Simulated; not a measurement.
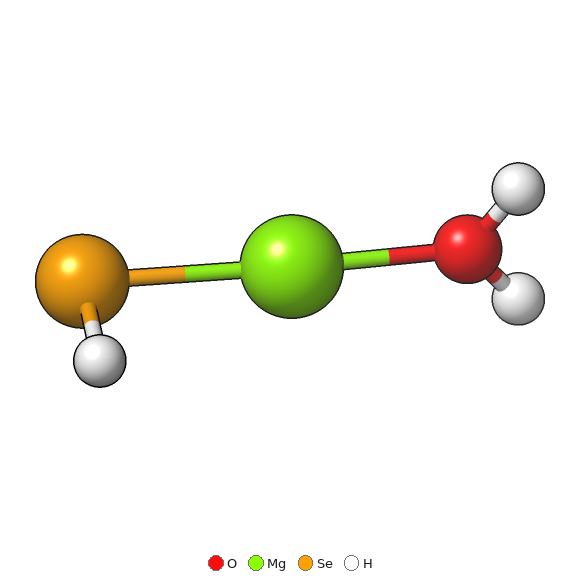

The species has charge +1 and is a spin singlet. The geometry was computed by an optimisation with PBE0-D4/def2-TZVP. No frequency run is at hand to confirm it as a minimum. Level of theory: RKS PBE0-D4/def2-TZVPP.

**What is the HOMO–LUMO gap?**

4.07 eV.

**What is the HOMO energy (Kohn–Sham orbital)?**

−10.88 eV.

Time and hardware: the PBE0-D4/def2-TZVPP run behind this (6 atoms in its input) took 2.7 s of wall time on 2 threads of Arm Neoverse V1. The host was shared, and the program was a development build.
